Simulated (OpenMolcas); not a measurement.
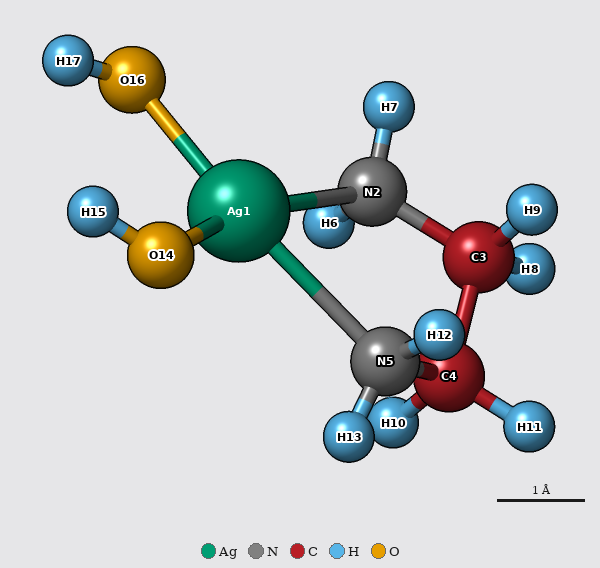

**Figure 1.** The input geometry (ball-and-stick view, seen at a tilt; atoms are numbered from 1 in the order of the input). Sticks mark near contacts.

Single-point calculation, with input and output: C2H10AgN2O2 (part 1 of 2)

System: C2H10AgN2O2 (Ag(en)(OH)2), multiplicity 2, SMILES [OH][Ag]1([OH])<-[NH2]CC[NH2]->1.
Method: CASPT2/ANO-RCC-VDZ, DKH2 (OpenMolcas 26.06).

The geometry comes from this level: GFN2-xTB.

Input
```
&GATEWAY
XBAS
Ag.ANO-RCC-VDZ
N.ANO-RCC-VDZ
C.ANO-RCC-VDZ
H.ANO-RCC-VDZ
O.ANO-RCC-VDZ
End of Basis
ZMAT
Ag1
N2 1 2.428092
C3 2 1.457873 1 111.79579
C4 3 1.530622 2 109.43329 1 43.04035
N5 4 1.457843 3 109.42718 2 -58.27417
H6 2 1.015208 3 110.54878 4 -74.04498
H7 2 1.013342 6 106.99635 3 121.62957
H8 3 1.099825 2 112.7205 7 -71.29192
H9 3 1.093215 8 108.34162 2 -119.65519
H10 4 1.093226 5 108.15589 1 -75.17045
H11 4 1.09988 10 108.34383 5 122.4776
H12 5 1.015185 4 110.52815 10 167.6925
H13 5 1.013304 12 106.97163 4 121.60328
O14 1 2.064202 5 93.52858 13 43.69838
H15 14 0.957938 1 115.63055 5 -177.40819
O16 1 2.064116 14 101.81394 15 -0.39556
H17 16 0.958037 1 115.67246 14 0.32068
End of ZMAT
RICD
&SEWARD
Relativistic
R02E00
&RASSCF
FileOrb
$CurrDir/step2.RasOrb
Spin
2
Nactel
15 0 0
Inactive
42
Ras2
8
OrbListing
Nothing
&CASPT2
Imaginary
0.3
```

Hardware: 1 thread of Arm Neoverse V1, 24 GiB of memory available, shared host.

Run as:
```bash
export MOLCAS_MEM=1860
pymolcas step7.input > step7.log
```

Output
```
--- Start Module: gateway ---

                                              &GATEWAY

                       available to each process: 1.9 GB of memory, 1 thread

++    Symmetry information:
      ---------------------

                    Character Table for C1

                             E
                    a        1  x, y, xy, Rz, z, xz, Ry, yz, Rx, I
--

++    Basis set information:
      ----------------------

      Basis set label: AG.ANO-RCC...6S5P3D.

      Electronic valence basis set:
      ------------------
      Associated Effective Charge  47.000000 au
      Associated Actual Charge     47.000000 au
      Nuclear Model: Point charge

      Shell  nPrim  nBasis  Cartesian Spherical Contaminant
         s      21       6        X
         p      18       5        X
         d      13       3                 X

      Basis set label: N.ANO-RCC...3S2P.

      Electronic valence basis set:
      ------------------
      Associated Effective Charge   7.000000 au
      Associated Actual Charge      7.000000 au
      Nuclear Model: Point charge

      Shell  nPrim  nBasis  Cartesian Spherical Contaminant
         s      14       3        X
         p       9       2        X

      Basis set label: C.ANO-RCC...3S2P.

      Electronic valence basis set:
      ------------------
      Associated Effective Charge   6.000000 au
      Associated Actual Charge      6.000000 au
      Nuclear Model: Point charge

      Shell  nPrim  nBasis  Cartesian Spherical Contaminant
         s      14       3        X
         p       9       2        X

      Basis set label: N.ANO-RCC...3S2P.

      Electronic valence basis set:
      ------------------
      Associated Effective Charge   7.000000 au
      Associated Actual Charge      7.000000 au
      Nuclear Model: Point charge

      Shell  nPrim  nBasis  Cartesian Spherical Contaminant
         s      14       3        X
         p       9       2        X

      Basis set label: H.ANO-RCC...2S.

      Electronic valence basis set:
      ------------------
      Associated Effective Charge   1.000000 au
      Associated Actual Charge      1.000000 au
      Nuclear Model: Point charge

      Shell  nPrim  nBasis  Cartesian Spherical Contaminant
         s       8       2        X

      Basis set label: O.ANO-RCC...3S2P.

      Electronic valence basis set:
      ------------------
      Associated Effective Charge   8.000000 au
      Associated Actual Charge      8.000000 au
      Nuclear Model: Point charge

      Shell  nPrim  nBasis  Cartesian Spherical Contaminant
         s      14       3        X
         p       9       2        X

      Basis set label: H.ANO-RCC...2S.

      Electronic valence basis set:
      ------------------
      Associated Effective Charge   1.000000 au
      Associated Actual Charge      1.000000 au
      Nuclear Model: Point charge

      Shell  nPrim  nBasis  Cartesian Spherical Contaminant
         s       8       2        X

      Basis set label: O.ANO-RCC...3S2P.

      Electronic valence basis set:
      ------------------
      Associated Effective Charge   8.000000 au
      Associated Actual Charge      8.000000 au
      Nuclear Model: Point charge

      Shell  nPrim  nBasis  Cartesian Spherical Contaminant
         s      14       3        X
         p       9       2        X

      Basis set label: H.ANO-RCC...2S.

      Electronic valence basis set:
      ------------------
      Associated Effective Charge   1.000000 au
      Associated Actual Charge      1.000000 au
      Nuclear Model: Point charge

      Shell  nPrim  nBasis  Cartesian Spherical Contaminant
         s       8       2        X
--

++    Molecular structure info:
      -------------------------

                    ************************************************
                    **** Cartesian Coordinates / bohr, angstrom ****
                    ************************************************

     Center  Label                x              y              z                     x              y              z
        1      AG1              0.000000       0.000000       0.000000              0.000000       0.000000       0.000000
        2      N2               0.000000       0.000000       4.588429              0.000000       0.000000       2.428092
        3      C3               2.558036       0.000000       5.611352              1.353654       0.000000       2.969400
        4      C4               4.191803       1.861672       4.117604              2.218207       0.985154       2.178942
        5      N5               4.196463       1.146552       1.457117              2.220673       0.606729       0.771073
        6      H6              -0.928949       1.599388       5.097859             -0.491579       0.846360       2.697671
        7      H7              -1.022419      -1.476751       5.252399             -0.541041      -0.781463       2.779450
        8      H8               2.616784       0.505648       7.626416              1.384742       0.267578       4.035726
        9      H9               3.337944      -1.900738       5.395057              1.766364      -1.005827       2.854941
       10      H10              3.371109       3.751023       4.274913              1.783914       1.984956       2.262187
       11      H11              6.100081       1.906849       4.940089              3.228024       1.009061       2.614182
       12      H12              5.278459      -0.413510       1.181739              2.793240      -0.218820       0.625349
       13      H13              4.926255       2.534119       0.357673              2.606862       1.340998       0.189273
       14      O14              1.042455       0.000958      -3.758902              0.551644       0.000507      -1.989125
       15      H15             -0.287159      -0.335663      -4.940334             -0.151958      -0.177625      -2.614312
       16      O16             -3.818455      -0.762291      -0.230435             -2.020640      -0.403387      -0.121941
       17      H17             -4.473112      -0.990807      -1.902814             -2.367069      -0.524313      -1.006926

                    *************************************************
                    **** InterNuclear Distances / bohr, angstrom ****
                    *************************************************

     Atom centers         bohr        angstrom
   15 H15      14 O14     1.810240        0.957938
   17 H17      16 O16     1.810428        0.958037
   13 H13       5 N5      1.914867        1.013304
    7 H7        2 N2      1.914939        1.013342
   12 H12       5 N5      1.918422        1.015185
    6 H6        2 N2      1.918465        1.015208
    9 H9        3 C3      2.065877        1.093215
   10 H10       4 C4
    8 H8        3 C3      2.078368        1.099825
   11 H11       4 C4      2.078472        1.099880
    5 N5        4 C4      2.754924        1.457843
    3 C3        2 N2      2.754981        1.457873
    4 C4        3 C3      2.892456        1.530622
   13 H13      12 H12     3.080852        1.630316
    7 H7        6 H6      3.081436        1.630626
    9 H9        8 H8      3.360020        1.778046
   11 H11      10 H10     3.360168        1.778124
   12 H12       4 C4      3.869958        2.047894
    6 H6        3 C3      3.870501        2.048181
   13 H13       4 C4      3.889561        2.058267
    7 H7        3 C3      3.889640        2.058309
   16 O16       1 AG1     3.900614        2.064116
   14 O14       1 AG1     3.900776        2.064202
   10 H10       5 N5      3.924851        2.076942
    9 H9        2 N2      3.924962        2.077001
    8 H8        2 N2      4.041362        2.138596
   11 H11       5 N5      4.041398        2.138616
    9 H9        4 C4      4.064074        2.150615
   10 H10       3 C3      4.064152        2.150657
    8 H8        4 C4      4.078143        2.158060
   11 H11       3 C3      4.078327        2.158158
    9 H9        7 H7      4.383251        2.319517
   13 H13      10 H10     4.386810        2.321400
    8 H8        6 H6      4.490221        2.376123
   12 H12      11 H11     4.492696        2.377432
    5 N5        1 AG1     4.587818        2.427769
    2 N2        1 AG1     4.588429        2.428092
    5 N5        3 C3      4.610498        2.439770
    4 C4        2 N2      4.610717        2.439887
   11 H11       8 H8      4.616609        2.443004
   10 H10       8 H8      4.725890        2.500833
   11 H11       9 H9
   13 H13      11 H11     4.771778        2.525116
    8 H8        7 H7      4.775946        2.527322
   12 H12       9 H9      4.871293        2.577777
   10 H10       6 H6      4.878245        2.581456
   15 H15       1 AG1     4.960043        2.624742
   17 H17       1 AG1     4.960960        2.625227
    9 H9        5 N5      5.052761        2.673806
   10 H10       2 N2      5.053003        2.673934
   17 H17      15 H15     5.213246        2.758731
   12 H12       3 C3      5.214707        2.759504
    6 H6        4 C4      5.220326        2.762478
    5 N5        2 N2      5.360037        2.836409
    6 H6        1 AG1     5.423021        2.869739
   12 H12       1 AG1     5.424908        2.870738
    9 H9        6 H6      5.526807        2.924660
   12 H12      10 H10     5.527120        2.924826
    7 H7        1 AG1     5.551021        2.937474
   13 H13       1 AG1     5.551367        2.937657
--

            Nuclear Potential Energy            737.99143824 au

--- Stop Module: gateway /rc=_RC_ALL_IS_WELL_ ---
--- Module gateway spent 3 seconds ---

--- Start Module: seward ---

                                              &SEWARD

                       available to each process: 1.9 GB of memory, 1 thread

               SEWARD will generate:
                  Multipole Moment integrals up to order  2
                  Kinetic Energy integrals
                  Nuclear Attraction integrals (point charge)
                  One-Electron Hamiltonian integrals
                  Velocity integrals
                  Relativistic Douglas-Kroll-Hess integrals:
                    - Parametrization         : EXP
                    - DKH order of Hamiltonian: 2
                    - DKH order of Properties : 0
                         - multipole moment operators
                         - electric potential operators
                         - contact operators
                  Orbital angular momentum around (  0.5693   0.1564   0.8214 )
                  Velocity quadrupole around (  0.5693   0.1564   0.8214 )
                  Atomic mean-field integrals
                  RI decomposed two-electron repulsion integrals stored Cholesky style
                   - acCD auxiliary basis
                   - CD Threshold:   1.00E-04

                   Integrals are discarded if absolute value <: 1.00E-14
                   Integral cutoff threshold is set to       <: 1.00E-16

            Nuclear Potential Energy            737.99143824 au

      Basis set specifications :
      Symmetry species         a
      Basis functions          110

--- Stop Module: seward /rc=_RC_ALL_IS_WELL_ ---
--- Module seward spent 3 seconds ---

--- Start Module: rasscf ---

                                              &RASSCF

                       available to each process: 1.9 GB of memory, 1 thread

      Header of the ONEINT file:
      --------------------------

      OrdInt status: non-squared

      Cartesian coordinates in angstrom:
      -----------------------------------------------------
      No.  Label        X            Y            Z
      -----------------------------------------------------
       1   AG1        0.00000000   0.00000000   0.00000000
       2   N2         0.00000000   0.00000000   2.42809200
       3   C3         1.35365420   0.00000000   2.96939968
       4   C4         2.21820684   0.98515443   2.17894210
       5   N5         2.22067262   0.60672907   0.77107336
       6   H6        -0.49157883   0.84635966   2.69767105
       7   H7        -0.54104099  -0.78146285   2.77945004
       8   H8         1.38474233   0.26757751   4.03572554
       9   H9         1.76636415  -1.00582741   2.85494121
      10   H10        1.78391412   1.98495603   2.26218670
      11   H11        3.22802389   1.00906077   2.61418232
      12   H12        2.79324030  -0.21882002   0.62534918
      13   H13        2.60686188   1.34099788   0.18927257
      14   O14        0.55164359   0.00050698  -1.98912518
      15   H15       -0.15195811  -0.17762547  -2.61431210
      16   O16       -2.02063958  -0.40338686  -0.12194086
      17   H17       -2.36706867  -0.52431260  -1.00692603
      -----------------------------------------------------
      Nuclear repulsion energy =  737.99143824

++    Wave function specifications:
      -----------------------------

      Number of closed shell electrons          84
      Number of electrons in active shells      15
      Max number of holes in RAS1 space          0
      Max nr of electrons in RAS3 space          0
      Number of inactive orbitals               42
      Number of active orbitals                  8
      Number of secondary orbitals              60
      Spin quantum number                      0.5
      State symmetry                             1
--

++    Orbital specifications:
      -----------------------

      Symmetry species                           1
                                                 a
      Frozen orbitals                            0
      Inactive orbitals                         42
      Active orbitals                            8
      RAS1 orbitals                              0
      RAS2 orbitals                              8
      RAS3 orbitals                              0
      Secondary orbitals                        60
      Deleted orbitals                           0
      Number of basis functions                110
--

++    CI expansion specifications:
      ----------------------------

      Number of CSFs                             8
      Number of determinants                     8
      Number of root(s) required                 1
      Root chosen for geometry opt.              1
      CI root used                               1

      highest root included in the CI            1
      max. size of the explicit Hamiltonian      8
--

++    Optimization specifications:
      ----------------------------

      RASSCF algorithm: LK RI/DF
      Maximum number of macro iterations       200
      Maximum number of SX iterations          100
      Threshold for RASSCF energy            1.000E-08
      Threshold for max MO rotation          1.000E-01
      Threshold for max BLB element          1.000E-04
      Level shift parameter                  5.000E-01
      Make Quasi-Newton update
--

      The MO-coefficients are taken from the file:
      step2.RasOrb
      Title: RASSCF average (pseudo-natural) orbitals

      Total molecular charge    0.00
```

The OpenMolcas run behind this (17 atoms in its input) needed 20 s on one thread of Arm Neoverse V1. The machine was shared with other jobs.
